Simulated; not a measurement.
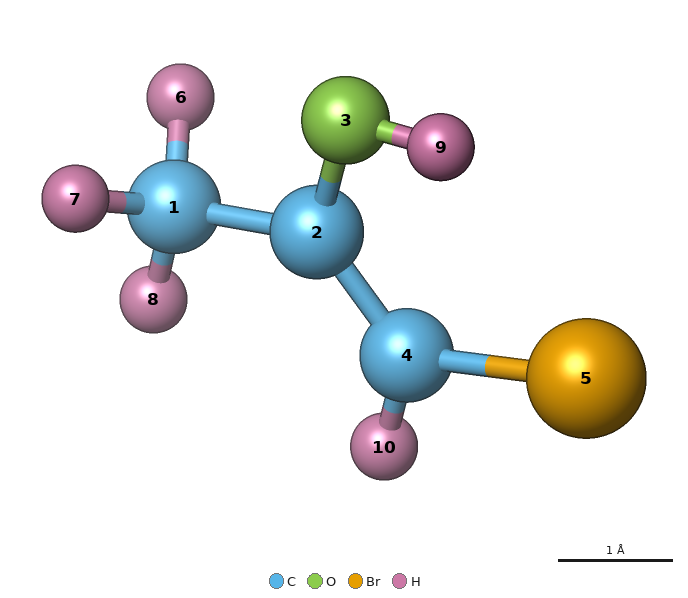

Orthographic view with a scale bar. The computed structure is the end point of a PBE-D4/def2-SVP optimisation. No frequency run is at hand to confirm it as a minimum.

Reconstruct the coordinates (Å) as seen: x to the right, y up, z towards the viewer, origin at the mean of the atomic positions.

```xyz
10
C3H5BrO
C   -1.17   0.37  -0.61
C    0.09   0.14   0.17
O    0.35   1.13   1.06
C    0.88  -0.94  -0.01
Br   2.47  -1.15   1.03
H   -1.11   1.33  -1.16
H   -2.03   0.44   0.08
H   -1.35  -0.45  -1.34
H    1.18   0.89   1.52
H    0.69  -1.75  -0.73
```

Time and hardware: a run of the calculation behind this (10 atoms in its input) took 8.5 s (wall time) on 4 threads of Arm Neoverse V1. The host was shared, and the program was a development build.
